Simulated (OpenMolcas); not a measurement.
# Run report: NaRb, excited-state calculation (part 1 of 4)

The run: excited-state calculation of NaRb. Method and program: CASPT2/ANO-RCC-VDZP, DKH2 (OpenMolcas 26.06).

The geometry comes from this level: GFN2-xTB.

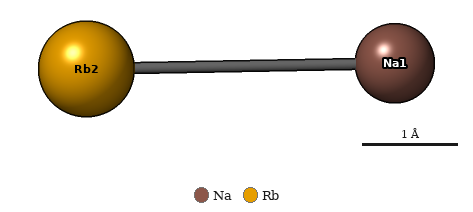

Fig. 1: The input geometry (ball-and-stick view, seen on its broad side; atoms are numbered from 1 in the order of the input). Sticks mark near contacts. Bond lengths as drawn: Na–Rb 3.28 Å.

**Key numbers**

| quantity | value |
| --- | --- |
| outcome | converged |
| total energy | −3141.148602 hartree |
| CASSCF energy | −3140.937360 hartree |
| basis functions | 49 |
| lowest singlet excitation | 1.70 eV |
| hardware | 1 thread of Arm Neoverse V1, 24 GiB of memory available, shared host |
| wall time | 5.1 s |
| peak memory | 0.39 GiB |

**The input**
```
>>> EXPORT MOLCAS_PRINT=2

&GATEWAY
  COORD
  2
  angstrom
  Na       0.000000       0.000000       0.000000
  Rb       0.000000       0.000000       3.278080
  BASIS
  ANO-RCC-VDZP
  GROUP
  NoSym

&SEWARD

&RASSCF
  FILEORB
  $CurrDir/step2.RasOrb
  SPIN
  1
  NACTEL
  2 0 0
  INACTIVE
  23
  RAS2
  2
  CIROOT
  3 3 1
  ORBLISTING
  Nothing
  ORBAPPEAR
  Compact

&CASPT2
  MULTISTATE
  all
  IMAGINARY
  0.2

&RASSI
  NROFJOBIPHS
  1 all
  IPHNAMES
  JOBMIX
  EJOB
```

Run as:
```bash
export MOLCAS_MEM=1860
pymolcas step3.inp > step3.log
```

**Log**
```
--- Start Module: gateway ---

                                              &GATEWAY

                       available to each process: 1.9 GB of memory, 1 thread

++    Symmetry information:
      ---------------------

                    Character Table for C1

                             E
                    a        1  x, y, xy, Rz, z, xz, Ry, yz, Rx, I
--

++    Basis set information:
      ----------------------

      Basis set label: NA.ANO-RCC...4S3P1D.

      Electronic valence basis set:
      ------------------
      Associated Effective Charge  11.000000 au
      Associated Actual Charge     11.000000 au
      Nuclear Model: Point charge

      Shell  nPrim  nBasis  Cartesian Spherical Contaminant
         s      17       4        X
         p      12       3        X
         d       5       1                 X

      Basis set label: RB.ANO-RCC...6S5P2D.

      Electronic valence basis set:
      ------------------
      Associated Effective Charge  37.000000 au
      Associated Actual Charge     37.000000 au
      Nuclear Model: Point charge

      Shell  nPrim  nBasis  Cartesian Spherical Contaminant
         s      23       6        X
         p      19       5        X
         d      11       2                 X
--

++    Molecular structure info:
      -------------------------

                    ************************************************
                    **** Cartesian Coordinates / bohr, angstrom ****
                    ************************************************

     Center  Label                x              y              z                     x              y              z
        1      NA1              0.000000       0.000000       0.000000              0.000000       0.000000       0.000000
        2      RB2              0.000000       0.000000       6.194673              0.000000       0.000000       3.278080
--

            Nuclear Potential Energy             65.70160725 au

--- Stop Module: gateway /rc=_RC_ALL_IS_WELL_ ---

--- Start Module: seward ---

                                              &SEWARD

                       available to each process: 1.9 GB of memory, 1 thread

               SEWARD will generate:
                  Multipole Moment integrals up to order  2
                  Kinetic Energy integrals
                  Nuclear Attraction integrals (point charge)
                  One-Electron Hamiltonian integrals
                  Velocity integrals
                  Relativistic Douglas-Kroll-Hess integrals:
                    - Parametrization         : EXP
                    - DKH order of Hamiltonian: 2
                    - DKH order of Properties : 0
                         - multipole moment operators
                         - electric potential operators
                         - contact operators
                  Orbital angular momentum around (  0.0000   0.0000   4.8748 )
                  Velocity quadrupole around (  0.0000   0.0000   4.8748 )
                  Atomic mean-field integrals
                  Two-Electron Repulsion integrals

                   Integrals are discarded if absolute value <: 1.00E-14
                   Integral cutoff threshold is set to       <: 1.00E-16

            Nuclear Potential Energy             65.70160725 au

      Basis set specifications :
      Symmetry species         a
      Basis functions           49

--- Stop Module: seward /rc=_RC_ALL_IS_WELL_ ---
--- Module seward spent 2 seconds ---

--- Start Module: rasscf ---

                                              &RASSCF

                       available to each process: 1.9 GB of memory, 1 thread

      Header of the ONEINT file:
      --------------------------

      OrdInt status: non-squared

      Cartesian coordinates in angstrom:
      -----------------------------------------------------
      No.  Label        X            Y            Z
      -----------------------------------------------------
       1   NA1        0.00000000   0.00000000   0.00000000
       2   RB2        0.00000000   0.00000000   3.27808000
      -----------------------------------------------------
      Nuclear repulsion energy =   65.70160725

++    Wave function specifications:
      -----------------------------

      Number of closed shell electrons          46
      Number of electrons in active shells       2
      Max number of holes in RAS1 space          0
      Max nr of electrons in RAS3 space          0
      Number of inactive orbitals               23
      Number of active orbitals                  2
      Number of secondary orbitals              24
      Spin quantum number                      0.0
      State symmetry                             1
--

++    Orbital specifications:
      -----------------------

      Symmetry species                           1
                                                 a
      Frozen orbitals                            0
      Inactive orbitals                         23
      Active orbitals                            2
      RAS1 orbitals                              0
      RAS2 orbitals                              2
      RAS3 orbitals                              0
      Secondary orbitals                        24
      Deleted orbitals                           0
      Number of basis functions                 49
--

++    CI expansion specifications:
      ----------------------------

      Number of CSFs                             3
      Number of spin combinations                3
      Number of determinants                     4
      Number of root(s) required                 3
      Root chosen for geometry opt.              3
      CI roots used                              1     2     3
      weights                                0.333 0.333 0.333
      highest root included in the CI            3
      max. size of the explicit Hamiltonian      3
--

++    Optimization specifications:
      ----------------------------

      RASSCF algorithm: Conventional
      Maximum number of macro iterations       200
      Maximum number of SX iterations          100
      Threshold for RASSCF energy            1.000E-08
      Threshold for max MO rotation          1.000E-01
      Threshold for max BLB element          1.000E-04
      Level shift parameter                  5.000E-01
      Make Quasi-Newton update
--

      The MO-coefficients are taken from the file:
      step2.RasOrb
      Title: RASSCF average (pseudo-natural) orbitals

      Total molecular charge    0.00

      ************************************************************************************************************************
      *                                            Wave function control section                                             *
      ************************************************************************************************************************

                                         RASSCF iterations: Energy and convergence statistics
                                         ----------------------------------------------------

          iter iter root      energy       change     param      element    value   shift minimum  type update hh:mm:ss
 Nr of preliminary CI iterations:   1
      Total energies have been shifted. Add                -3000.00 au
        1   1    3    0  -140.87293667    0.00E+00  -4.86E-06   21  25 1  5.73E-06   0.41   0.00    SX    NO    0:00:00
        2   1    2    0  -140.87293667   -1.41E-10  -2.37E-06   21  25 1  2.79E-06   0.41   0.00    SX    NO    0:00:00
        3   1    2    0  -140.87293667   -3.73E-11  -1.67E-06   21  32 1 -1.36E-06   0.41   0.00    SX    NO    0:00:00
        4   1    2    0  -140.87293667   -1.77E-11  -1.27E-06   24  28 1 -6.75E-07   0.41   0.00    SX    NO    0:00:00
      Convergence after  4 iterations
        5   1    2    0  -140.87293667   -6.82E-12  -1.27E-06   24  28 1 -5.19E-07   0.41   0.00    SX    NO    0:00:00

      ************************************************************************************************************************
                                                      Wave function printout:
                       occupation of active orbitals, and spin coupling of open shells (u,d: Spin up or down)
      ************************************************************************************************************************

      Note: transformation to natural orbitals
      has been made, which may change the order of the CSFs.

      printout of CI-coefficients larger than  0.05 for root  1
      energy=   -3140.937360
      conf/sym  11     Coeff  Weight
             1  20   0.98510 0.97042
             3  02  -0.17187 0.02954

      printout of CI-coefficients larger than  0.05 for root  2
      energy=   -3140.876405
      conf/sym  11     Coeff  Weight
             2  ud   0.98866 0.97745
             3  02  -0.14885 0.02216

      printout of CI-coefficients larger than  0.05 for root  3
      energy=   -3140.805046
      conf/sym  11     Coeff  Weight
             1  20   0.17085 0.02919
             2  ud   0.15002 0.02251
             3  02   0.97381 0.94830

      Natural orbitals and occupation numbers for root  1
      sym 1:   1.940911   0.059089

      Natural orbitals and occupation numbers for root  2
      sym 1:   0.763308   1.236692

      Natural orbitals and occupation numbers for root  3
      sym 1:   0.049341   1.950659

      ************************************************************************************************************************
      *                                                    Final results                                                     *
      ************************************************************************************************************************

++    Final optimization conditions:
      ------------------------------

      Average CI energy                           -3140.87293668
      RASSCF energy for state  3                  -3140.80504562
      Super-CI energy                                -0.00000000
      RASSCF energy change                           -0.00000000
      Max change in MO coefficients              -2.051E-06
      Max non-diagonal density matrix element    -1.271E-06
      Maximum BLB matrix element                 -5.186E-07
      (orbital pair  24,  28 in symmetry   1)
      Norm of electronic gradient            8.308E-02
--

      Final state energy(ies):
      ------------------------

::    RASSCF root number  1 Total energy:  -3140.93735990
::    RASSCF root number  2 Total energy:  -3140.87640450
::    RASSCF root number  3 Total energy:  -3140.80504562
      Von Neumann Entropy (Root   1) =  0.19210

      Mulliken population analysis for root number:  1
      -----------------------------------------------

++    Molecular charges:
      ------------------

      Mulliken charges per centre
      ---------------------------

                NA1     RB2
      Total   11.2582 36.7418

      N-E     -0.2582  0.2582

      Total electronic charge=   48.000000

      Total            charge=   -0.000000
--

      Expectation values of various properties for root number:  1
      -----------------------------------------------------------

++    Molecular properties:
      ---------------------

      Charge (e):
                      =   -0.0000
      Dipole Moment (debye):
      Origin of the operator (angstrom)=    0.0000    0.0000    2.5796
                   X= -3.7711E-11               Y= -1.6438E-11               Z=  3.4918E+00           Total=  3.4918E+00
      Quadrupole Moment (debye*angstrom):
      Origin of the operator (angstrom)=    0.0000    0.0000    2.5796
                  XX= -4.1337E+01              XY= -1.5517E-12              XZ= -2.7706E-11              YY= -4.1337E+01
                  YZ=  3.6077E-11              ZZ= -2.2878E+01
      In traceless form (debye*angstrom)
                  XX= -9.2293E+00              XY= -2.3276E-12              XZ= -4.1559E-11              YY= -9.2293E+00
                  YZ=  5.4116E-11              ZZ=  1.8459E+01
--

      LoProp population analysis for root number:  1
      -----------------------------------------------

++    LoProp analysis:
      ----------------

++    Static properties:
      ------------------

      LoProp Charges per center

                   NA1      RB2
      Nuclear     11.0000  37.0000
      Electronic -11.1570 -36.8430

      Total       -0.1570   0.1570
--

      Natural Bond Order analysis for root number:  1

++    Natural Bond Order analysis
      ---------------------------
      Based on LoProp computed density
      -------------------------------------------------------------------------------------
      Atom A       Atom B       Bond Order
        NA1          RB2            0.774
      -------------------------------------------------------------------------------------
      NBO located      1.548 electrons involved in    1 bonds.
      NBO located      0.991 non-bonded electrons on atom RB2
      NBO located      0.999 non-bonded electrons on atom RB2
      NBO located      1.000 non-bonded electrons on atom RB2
      NBO located      1.000 non-bonded electrons on atom RB2
      NBO located      1.000 non-bonded electrons on atom RB2
      NBO located      1.000 non-bonded electrons on atom RB2
      NBO located      1.000 non-bonded electrons on atom RB2
      NBO located      1.000 non-bonded electrons on atom RB2
      NBO located      1.000 non-bonded electrons on atom RB2
      NBO located      1.000 non-bonded electrons on atom RB2
      NBO located      1.000 non-bonded electrons on atom RB2
      NBO located      1.000 non-bonded electrons on atom RB2
      NBO located      1.000 non-bonded electrons on atom RB2
      NBO located      1.000 non-bonded electrons on atom RB2
      NBO located      1.000 non-bonded electrons on atom RB2
      NBO located      1.000 non-bonded electrons on atom RB2
      NBO located      1.000 non-bonded electrons on atom RB2
      The remaining    5.826 electrons are to be considered as diffuse
--

--

      Von Neumann Entropy (Root   2) =  0.95920

      Mulliken population analysis for root number:  2
      -----------------------------------------------

++    Molecular charges:
      ------------------

      Mulliken charges per centre
      ---------------------------

                NA1     RB2
      Total   11.2452 36.7548

      N-E     -0.2452  0.2452

      Total electronic charge=   48.000000

      Total            charge=   -0.000000
--

      Expectation values of various properties for root number:  2
      -----------------------------------------------------------

++    Molecular properties:
      ---------------------
```
